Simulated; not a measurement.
**H₇NOSi₂ (SMILES N[SiH](O)[SiH3]): density, localisation and related maps**

Input

```
crystal:
  periodic: [false, false, false]
  atoms:
    - {symbol: N, position_ang: [0.428641, 1.109578, 1.294791]}
    - {symbol: Si, position_ang: [0.573869, -0.246086, 0.264591]}
    - {symbol: O, position_ang: [0.159983, -1.697794, 0.939514]}
    - {symbol: Si, position_ang: [-0.878956, -0.056683, -1.558301]}
    - {symbol: H, position_ang: [1.222064, 1.558471, 1.717520]}
    - {symbol: H, position_ang: [-0.447680, 1.469781, 1.631067]}
    - {symbol: H, position_ang: [2.014393, -0.244912, -0.120560]}
    - {symbol: H, position_ang: [0.623188, -1.959370, 1.737623]}
    - {symbol: H, position_ang: [-0.443939, 1.064054, -2.437055]}
    - {symbol: H, position_ang: [-0.929497, -1.301347, -2.371323]}
    - {symbol: H, position_ang: [-2.256768, 0.247303, -1.077365]}
basis:
  gaussian: {orbitals: def2-TZVPP}
hamiltonian: {xc: pbe0, dispersion: d4}
output: {orbitals: {seedname: orbitals}}
```

Launched as:

```sh
dft run in.yaml --threads 4 --pin off --events-out ev --progress --plain --max-ram 10444MiB
```

Geometry: PBE0-D4/def2-TZVP.

Level of theory: RKS PBE0-D4/def2-TZVPP.

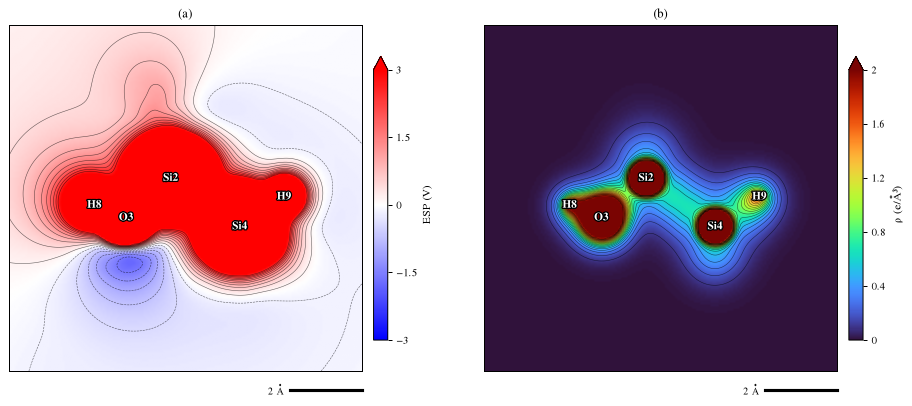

Figure 1. (a) molecular electrostatic potential; (b) electron density on the plane of atoms Si2, O3 and H8.

> Read the bonding off the picture.

- The plane passes through Si, O and H nuclei.
- Si–O (1.65 Å): ρ at the midpoint is about 1.2 e/Å³.
- Si–Si (2.34 Å): ρ at the midpoint is about 0.66 e/Å³.
- O–H (0.96 Å): ρ is about 3.8 e/Å³ halfway.
- Si–H (1.49 Å): the density is about 0.79 e/Å³ at the midpoint.
- In this plane, outside the dense part of the molecule, the potential is most negative (−1.8 V) near O3.

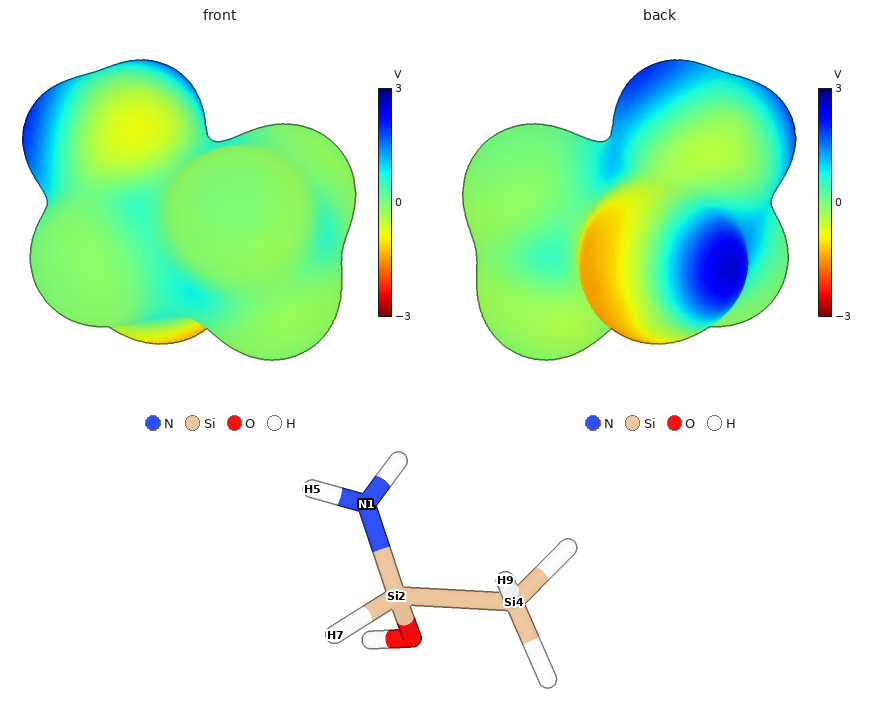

Figure 2. The electrostatic potential painted on the density surface at 0.002 e/bohr³, seen from the front and from behind; red is negative and blue positive. The bare structure is drawn below in the same view.

> Which sites attract a positive test charge, and which a negative one?

A positive charge is drawn to the negative regions and a negative charge to the positive ones. The most negative region (about −1.4 V) lies over O3, the most positive (about +2.5 V) over H8. O3 is a likely acceptor of a hydrogen bond.

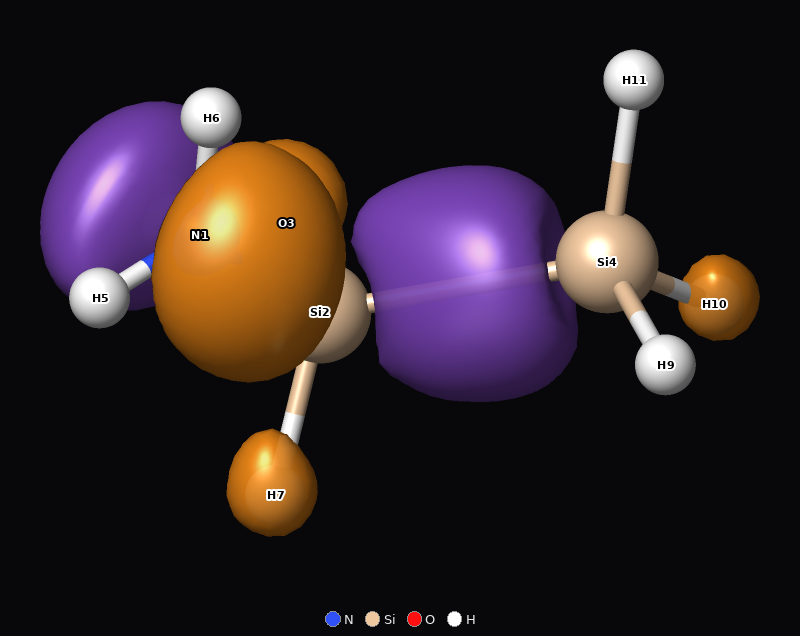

Figure 3. The HOMO at ±0.15 Å⁻³ᐟ² (orange and purple are the two phases), seen from one side.

> Where does this orbital lie, and at what energy?

Its weight (Hirshfeld) is mainly on N1 (about 45 %), Si2 (about 20 %), Si4 (about 15 %) and O3 (about 5 %). Its energy is −7.42 eV.

Time and hardware: the PBE0-D4/def2-TZVPP single point behind this (11 atoms in its input) took 1.3 s on 4 threads of Intel Xeon 6975P-C. The host was shared, and the program was a development build.
